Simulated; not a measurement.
## Ligand exchange: InH2F + CHF3S → InH2(SH) + CF4

Species: InH2F `[F][InH2]`, singlet; CHF3S (trifluoromethanethiol) `FC(F)(F)S`, singlet; InH2(SH), singlet; CF4 (tetrafluoromethane) `FC(F)(F)F`, singlet. The partners trade F for SH: In–F and C–SH bonds give way to In–SH and C–F.

Shapes, held fixed at every level: PBE0-D4/def2-TZVP. Programs: an electronic-structure code. The zero-point and thermal change to 298 K, harmonic and unscaled (PBE0-D4/def2-TZVP), is +2.5 kJ/mol.

| level | kind | ΔH(298 K) (kJ/mol) | less CCSD(T)/def2-TZVPP |
| --- | --- | --- | --- |
| HF/def2-TZVPP | Hartree–Fock | -80.6 | -17.8 |
| SPW92/def2-TZVPP | LDA | -62.9 | -0.1 |
| BHLYP-D4/def2-TZVPP | global hybrid | -63.0 | -0.2 |
| MP2/def2-SVP | perturbation theory | -79.0 | -16.2 |
| MP2/def2-TZVPP | perturbation theory | -61.8 | +1.0 |
| CCSD/def2-TZVPP | coupled cluster or CI | -65.6 | -2.8 |
| CCSD(T)/def2-TZVPP | coupled cluster or CI | -62.8 | 0.0 |

The highest level, CCSD(T)/def2-TZVPP, gives ΔH(298 K) = -62.8 kJ/mol; the levels span -80.6 to -61.8. The column of differences is taken from that level and isn't an error. No measured value is set beside it here. For atoms past krypton def2 sets carry core potentials with scalar relativity. Correlated rows may include outer-core shells of In, which these sets cover unevenly.

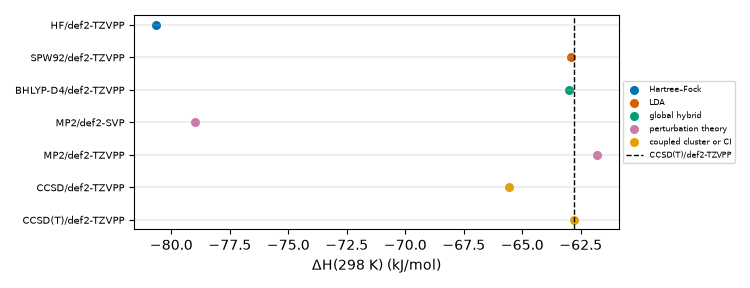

The values of the table, level by level.

Run times: 20 timed runs behind this (inputs of 4 to 6 atoms) needed 0.45 to 49 s of wall time each (median 1.9 s), on 2 threads (processor not recorded). Among them: CCSD(T)/def2-SVP single point (4 runs), 0.7 to 1.9 s each; PBE0-D4/def2-TZVP vibrational analysis (4 runs), 18 to 49 s each. The times give a sense of scale, and aren't a controlled comparison. The program was a development build.
